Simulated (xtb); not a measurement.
## Molecular dynamics, with input and output: C₂H₆S₄W (part 1 of 2)

The run: molecular dynamics of C₂H₆S₄W (WS2(SMe)2), SMILES C[S][W](=[S])(=[S])[S]C. Method and program: GFN2-xTB (xtb 6.7.1).

The geometry was optimised with GFN2-xTB.

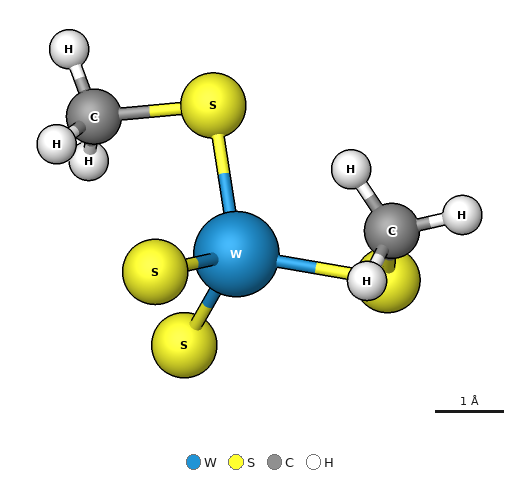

Fig. 1: The structure as given in the input (ball-and-stick view, seen at a tilt). Sticks mark near contacts. Bond lengths as drawn: C–H 1.09 Å, C–S 1.83 Å and S–W 2.18 to 2.34 Å.

## Input file (coord)
```
$coord
      0.060905872997      0.123909341992     -1.581096053952  w
      3.981652944586      0.752564531871     -0.446466694204  s
      0.067671092523     -1.854633910491     -5.193628794615  s
     -2.142061254047      3.868326068893     -1.826099046010  s
     -0.657719177676      5.449063074881      0.871522791416  c
     -0.388319821349      4.105070957786      2.413614898156  h
     -1.913026447742      6.962582522616      1.469734493428  h
      1.142698490300      6.232959265898      0.254810670645  h
     -1.730365520536     -2.546821692681      1.446679834707  s
      0.135115417911     -5.370998488673      0.738826222945  c
     -0.398675520512     -6.070801867144     -1.124103585234  h
     -0.297121638575     -6.771247752498      2.180309310809  h
      2.139302253905     -4.879953155189      0.795895951909  h
$end
```

## File xtb.inp
```
$md
   temp=500
   time=0.2
   step=0.1
   dump=20
   hmass=1
   shake=0
   nvt=false
$end
```

Machine: 1 thread of Intel Xeon @ 2.50GHz (Skylake/Cascade Lake), 189 GiB of memory available, shared host.

Launched with:
```bash
xtb coord --md -u 0 --gfn 2 -I xtb.inp -P 1 | tee run.log
```

## Log
```
* xtb version 6.7.1
   ID    Z sym.   atoms
    1   74 w      1
    2   16 s      2-4, 9
    3    6 c      5, 10
    4    1 h      6-8, 11-13

           -------------------------------------------------
          |                Calculation Setup                |
           -------------------------------------------------

          program call               : xtb coord --md -u 0 --gfn 2 -I xtb.inp -P 1
          coordinate file            : coord
          omp threads                :                     1

           -------------------------------------------------
          |                 G F N 2 - x T B                 |
           -------------------------------------------------

      * Hamiltonian:
        H0-scaling (s, p, d)           1.850000    2.230000    2.230000
        zeta-weighting                 0.500000
      * Dispersion:
        s8                             2.700000
        a1                             0.520000
        a2                             5.000000
        s9                             5.000000
      * Repulsion:
        kExp                           1.500000    1.000000
        rExp                           1.000000
      * Coulomb:
        alpha                          2.000000
        third order                    shell-resolved
        anisotropic                    true
        a3                             3.000000
        a5                             4.000000
        cn-shift                       1.200000
        cn-exp                         4.000000
        max-rad                        5.000000

          ...................................................
          :                      SETUP                      :
          :.................................................:
          :  # basis functions                  64          :
          :  # atomic orbitals                  59          :
          :  # shells                           25          :
          :  # electrons                        44          :
          :  max. iterations                   250          :
          :  Hamiltonian                  GFN2-xTB          :
          :  restarted?                      false          :
          :  GBSA solvation                  false          :
          :  PC potential                    false          :
          :  electronic temp.          300.0000000     K    :
          :  accuracy                    1.0000000          :
          :  -> integral cutoff          0.2500000E+02      :
          :  -> integral neglect         0.1000000E-07      :
          :  -> SCF convergence          0.1000000E-05 Eh   :
          :  -> wf. convergence          0.1000000E-03 e    :
          :  Broyden damping             0.4000000          :
          :  net charge                          0          :
          :  unpaired electrons                  0          :
          ...................................................

 iter      E             dE          RMSdq      gap      omega  full diag
   1    -12.8580999 -0.128581E+02  0.202E+01    0.46       0.0  T
   2     -9.6828130  0.317529E+01  0.271E+01    3.80       1.0  T
   3    -17.8279226 -0.814511E+01  0.216E+01    3.79       1.0  T
   4    -20.0758802 -0.224796E+01  0.131E+01    3.31       1.0  T
   5    -21.2235135 -0.114763E+01  0.107E+01    2.62       1.0  T
   6    -21.8512181 -0.627705E+00  0.918E+00    2.32       1.0  T
   7    -21.8325159  0.187022E-01  0.890E+00    2.36       1.0  T
   8    -22.2498005 -0.417285E+00  0.716E+00    2.06       1.0  T
   9    -22.9939830 -0.744183E+00  0.418E+00    1.03       1.0  T
  10    -22.7375338  0.256449E+00  0.474E+00    0.87       1.0  T
  11    -22.7292512  0.828260E-02  0.469E+00    0.87       1.0  T
  12    -22.7961325 -0.668813E-01  0.435E+00    0.90       1.0  T
  13    -22.9534477 -0.157315E+00  0.266E+00    1.04       1.0  T
  14    -23.0348547 -0.814070E-01  0.123E+00    1.15       1.0  T
  15    -23.0502786 -0.154239E-01  0.630E-01    1.29       1.0  T
  16    -23.0527698 -0.249124E-02  0.351E-01    1.26       1.0  T
  17    -23.0538904 -0.112055E-02  0.188E-01    1.23       1.0  T
  18    -23.0539095 -0.191438E-04  0.992E-02    1.23       1.0  T
  19    -23.0540148 -0.105252E-03  0.390E-02    1.23       1.0  T
  20    -23.0540303 -0.155153E-04  0.176E-02    1.23       1.6  T
  21    -23.0540315 -0.126205E-05  0.501E-03    1.24       5.5  T
  22    -23.0540315  0.678438E-07  0.362E-03    1.24       7.7  T
  23    -23.0540315 -0.188398E-07  0.285E-03    1.24       9.7  T
  24    -23.0540316 -0.108785E-06  0.393E-04    1.24      70.6  T
  25    -23.0540316 -0.577387E-09  0.137E-04    1.24     202.7  T

   *** convergence criteria satisfied after 25 iterations ***

         #    Occupation            Energy/Eh            Energy/eV
      -------------------------------------------------------------
         1        2.0000           -0.7793797             -21.2080
       ...           ...                  ...                  ...
        16        2.0000           -0.4251030             -11.5676
        17        2.0000           -0.4217601             -11.4767
        18        2.0000           -0.4185097             -11.3882
        19        2.0000           -0.4123285             -11.2200
        20        2.0000           -0.4113279             -11.1928
        21        2.0000           -0.4025293             -10.9534
        22        2.0000           -0.3888120             -10.5801 (HOMO)
        23                         -0.3434149              -9.3448 (LUMO)
        24                         -0.3302074              -8.9854
        25                         -0.2933020              -7.9812
        26                         -0.2849442              -7.7537
        27                         -0.2796744              -7.6103
       ...                                ...                  ...
        59                          1.9216883              52.2918
      -------------------------------------------------------------
                  HL-Gap            0.0453972 Eh            1.2353 eV
             Fermi-level           -0.3661134 Eh           -9.9625 eV

 SCC (total)                   0 d,  0 h,  0 min,  0.076 sec
 SCC setup                      ...        0 min,  0.000 sec (  0.295%)
 Dispersion                     ...        0 min,  0.000 sec (  0.146%)
 classical contributions        ...        0 min,  0.000 sec (  0.049%)
 integral evaluation            ...        0 min,  0.008 sec ( 10.472%)
 iterations                     ...        0 min,  0.050 sec ( 66.263%)
 molecular gradient             ...        0 min,  0.017 sec ( 22.168%)
 printout                       ...        0 min,  0.000 sec (  0.554%)

         :::::::::::::::::::::::::::::::::::::::::::::::::::::
         ::                     SUMMARY                     ::
         :::::::::::::::::::::::::::::::::::::::::::::::::::::
         :: total energy             -22.888468550627 Eh    ::
         :: gradient norm              0.000254106428 Eh/a0 ::
         :: HOMO-LUMO gap              1.235320307556 eV    ::
         ::.................................................::
         :: SCC energy               -23.053977163362 Eh    ::
         :: -> isotropic ES            0.012364145567 Eh    ::
         :: -> anisotropic ES         -0.001005292783 Eh    ::
         :: -> anisotropic XC          0.010232826743 Eh    ::
         :: -> dispersion             -0.016269028334 Eh    ::
         :: repulsion energy           0.165508612735 Eh    ::
         :: add. restraining           0.000000000000 Eh    ::
         :: total charge               0.000000000000 e     ::
         :::::::::::::::::::::::::::::::::::::::::::::::::::::

           -------------------------------------------------
          |                Property Printout                |
           -------------------------------------------------

    * Orbital Energies and Occupations

         #    Occupation            Energy/Eh            Energy/eV
      -------------------------------------------------------------
         1        2.0000           -0.7793797             -21.2080
       ...           ...                  ...                  ...
        10        2.0000           -0.5316174             -14.4660
        11        2.0000           -0.5199740             -14.1492
        12        2.0000           -0.5111052             -13.9079
        13        2.0000           -0.4744073             -12.9093
        14        2.0000           -0.4369906             -11.8911
        15        2.0000           -0.4302038             -11.7064
        16        2.0000           -0.4251030             -11.5676
        17        2.0000           -0.4217601             -11.4767
        18        2.0000           -0.4185097             -11.3882
        19        2.0000           -0.4123285             -11.2200
        20        2.0000           -0.4113279             -11.1928
        21        2.0000           -0.4025293             -10.9534
        22        2.0000           -0.3888120             -10.5801 (HOMO)
        23                         -0.3434149              -9.3448 (LUMO)
        24                         -0.3302074              -8.9854
        25                         -0.2933020              -7.9812
        26                         -0.2849442              -7.7537
        27                         -0.2796744              -7.6103
        28                         -0.2097424              -5.7074
        29                         -0.2067308              -5.6254
        30                         -0.0457523              -1.2450
        31                         -0.0382215              -1.0401
        32                         -0.0345175              -0.9393
        33                         -0.0320233              -0.8714
       ...                                ...                  ...
        59                          1.9216883              52.2918
      -------------------------------------------------------------
                  HL-Gap            0.0453972 Eh            1.2353 eV
             Fermi-level           -0.3661134 Eh           -9.9625 eV
```

Cost: the xtb run behind this (13 atoms in its input) took 84 s on one thread of Intel Xeon at 2.5 GHz (Skylake/Cascade Lake). The machine was shared, so the time is rough.
